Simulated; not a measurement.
The Np⁵⁴⁺ ion in the configuration [Kr] 4d3. Level of theory: scalar-relativistic Kohn-Sham, PBE, spin-unpolarised, spherical densities, finite nucleus. Computed with the in-house radial solver.

```
Z 93
configuration [Kr] 4d3
relativity scalar-relativistic
functional pbe,pbe
spin unpolarised
nucleus finite rms 5.7436 fm
c 137.035999084
```

Wanted: the radial probability densities P² of 2p, 3d and 4d.

2p: outer maximum at 0.0407 bohr, ⟨r⟩ = 0.0526 bohr, 0 nodes, eigenvalue −21.42 keV; 3d: outer maximum at 0.111 bohr, ⟨r⟩ = 0.134 bohr, 0 nodes, eigenvalue −6512 eV; 4d: outer maximum at 0.294 bohr, ⟨r⟩ = 0.301 bohr, 1 node, eigenvalue −3190 eV.

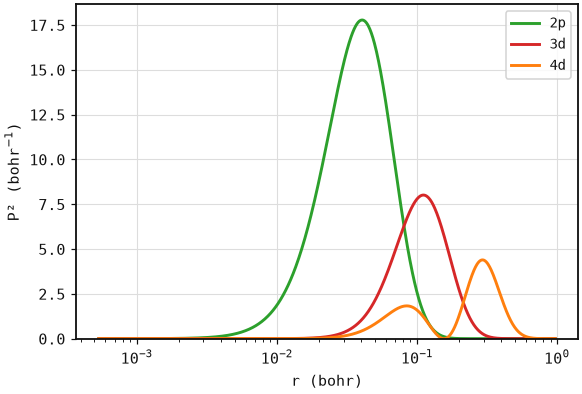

The run behind this took 0.1 s of wall time on one thread (processor not recorded).
